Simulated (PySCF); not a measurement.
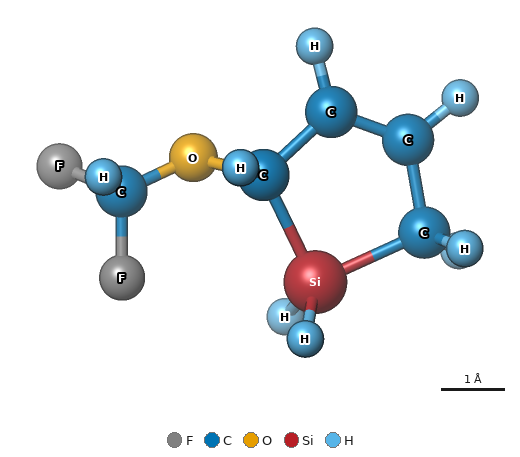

*The structure as given in the input (ball-and-stick view, seen at an oblique angle).*

## C5H8F2OSi: NMR shielding calculation

C5H8F2OSi, computed with GIAO LDA/6-311G** NMR shielding, non-relativistic, gas phase (PySCF 2.14.0).

The geometry comes from this level: GFN2-xTB. Figures and captions count atoms from 1; the log counts them from 0 in places.

## The input
```
{"job": {"kind": "nmr", "xc": "LDA", "basis": "6-311G**", "pop": false}, "charge": 0, "multiplicity": 1}
F      3.749431    -0.109800     0.669981
C      2.579972    -0.531381     0.171047
F      2.296902    -1.701649     0.834845
O      1.655200     0.401587     0.373935
C      0.375632     0.095893    -0.230623
C     -0.411377     1.366040    -0.352415
C     -1.646879     1.383380     0.118196
C     -2.205637     0.149016     0.760889
Si    -0.719965    -1.046883     0.873055
H      2.730772    -0.820492    -0.891511
H      0.579817    -0.308947    -1.233482
H      0.062589     2.216556    -0.816680
H     -2.278030     2.257151     0.046921
H     -2.648291     0.399015     1.725806
H     -3.019231    -0.245531     0.149349
H     -0.943595    -2.339529     0.223923
H     -0.164307    -1.152396     2.216314
```

The first line tells a small driver script what to run in PySCF; the rest is the geometry in Å.

Run on 1 CPU thread, shared host.

Launch command:
```bash
OMP_NUM_THREADS=1 python <driver script> task.json out
```

## Log
```
coarse grid: 15272 points
cycle   1  E = -754.9122449519  dE =  1.149e+00  |g| = 1.015e+00  |ddm| = 3.425e+00
cycle   2  E = -754.4395350604  dE =  4.727e-01  |g| = 1.898e+00  |ddm| = 2.020e+00
cycle   3  E = -755.0941564032  dE = -6.546e-01  |g| = 1.653e-01  |ddm| = 1.465e+00
cycle   4  E = -755.0966786866  dE = -2.522e-03  |g| = 1.308e-01  |ddm| = 2.046e-01
cycle   5  E = -755.0994822723  dE = -2.804e-03  |g| = 2.941e-02  |ddm| = 1.007e-01
cycle   6  E = -755.0996182151  dE = -1.359e-04  |g| = 1.196e-02  |ddm| = 2.786e-02
cycle   7  E = -755.0996492615  dE = -3.105e-05  |g| = 4.491e-03  |ddm| = 1.158e-02
cycle   8  E = -755.0996540895  dE = -4.828e-06  |g| = 9.917e-04  |ddm| = 3.667e-03
final grid: 145360 points
cycle   9  E = -755.1196805718  dE = -4.407e-05  |g| = 8.500e-03  |ddm| = 2.892e-02
cycle  10  E = -755.1196411115  dE =  3.946e-05  |g| = 1.651e-02  |ddm| = 1.591e-02
cycle  11  E = -755.1196926537  dE = -5.154e-05  |g| = 2.096e-03  |ddm| = 1.143e-02
cycle  12  E = -755.1196934953  dE = -8.417e-07  |g| = 1.074e-03  |ddm| = 2.180e-03
cycle  13  E = -755.1196937693  dE = -2.740e-07  |g| = 2.484e-04  |ddm| = 9.445e-04
cycle  14  E = -755.1196937815  dE = -1.225e-08  |g| = 8.105e-05  |ddm| = 2.337e-04
cycle  15  E = -755.1196937827  dE = -1.140e-09  |g| = 2.284e-05  |ddm| = 7.839e-05
cycle  16  E = -755.1196937828  dE = -9.777e-11  |g| = 4.394e-06  |ddm| = 1.870e-05
```

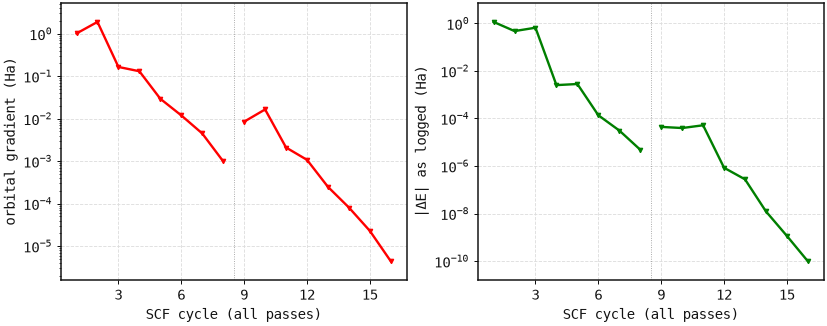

*Convergence of the self-consistent field: orbital gradient and size of the energy change against the SCF cycle. The dotted line marks the change from a coarse to the final integration grid.*

The first 8 cycles use a coarse grid, the final grid takes over at cycle 9, and the field converges after 16 cycles in all.

```
converged SCF energy = -755.1196937828

GIAO shielding tensors (ppm)
atom      isotropic    diamagn.    paramagn.     s11        s22        s33       span
  0 F      250.206     461.697    -211.491    167.029    266.279    317.311    150.283
  1 C       54.005     244.006    -190.001     32.156     53.287     76.571     44.415
  2 F      250.171     471.611    -221.440    182.031    212.722    355.761    173.730
  3 O      195.252     393.404    -198.152    137.157    197.653    250.946    113.788
  4 C      100.121     250.460    -150.339     63.319     94.978    142.067     78.749
  5 C       42.978     251.388    -208.409    -57.703     59.221    127.416    185.118
  6 C       39.319     252.790    -213.471    -63.693     40.124    141.527    205.220
  7 C      165.200     249.677     -84.478    146.489    155.654    193.457     46.967
  8 Si     347.539     879.704    -532.165    292.949    347.801    401.866    108.917
  9 H       24.864      28.153      -3.289     22.616     23.116     28.859      6.242
 10 H       26.491      32.347      -5.855     24.026     26.935     28.513      4.488
 11 H       25.174      30.568      -5.394     23.141     25.533     26.848      3.707
 12 H       25.126      29.674      -4.548     23.009     25.674     26.694      3.684
 13 H       29.473      29.485      -0.012     25.168     27.270     35.981     10.813
 14 H       29.642      29.664      -0.021     25.283     27.303     36.340     11.057
 15 H       26.662      29.671      -3.009     23.231     25.232     31.524      8.294
 16 H       26.749      29.852      -3.103     22.774     26.511     30.963      8.189
```

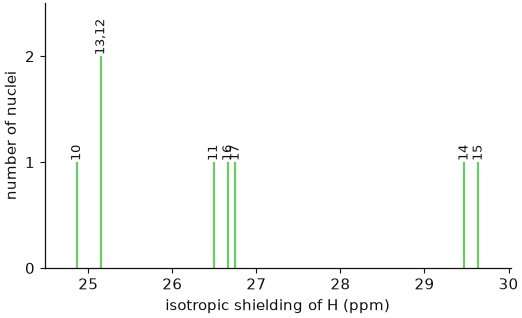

*Isotropic shieldings of the hydrogen nuclei in this fixed geometry, labelled by atom number; shielding grows to the right, so chemical shift grows to the left.*

The least shielded is H10 (24.9 ppm), the most shielded H15 (29.6 ppm).

## Results in brief

- outcome: converged
- total energy: −755.119694 hartree
- HOMO: −6.40 eV
- LUMO: −1.23 eV
- dipole moment: 3.08 D
- isotropic shielding, F: 250.2 ppm
- isotropic shielding, C: 39.3 to 165.2 ppm
- isotropic shielding, O: 195.3 ppm
- isotropic shielding, Si: 347.5 ppm
- isotropic shielding, H: 24.9 to 29.6 ppm
- wall time: 60 s
- peak memory: 0.87 GiB

## Notes

Settings chosen away from the usual ones: LDA/6-311G**.

Hardware used: one thread of Arm Neoverse N1. The machine was shared with other jobs.
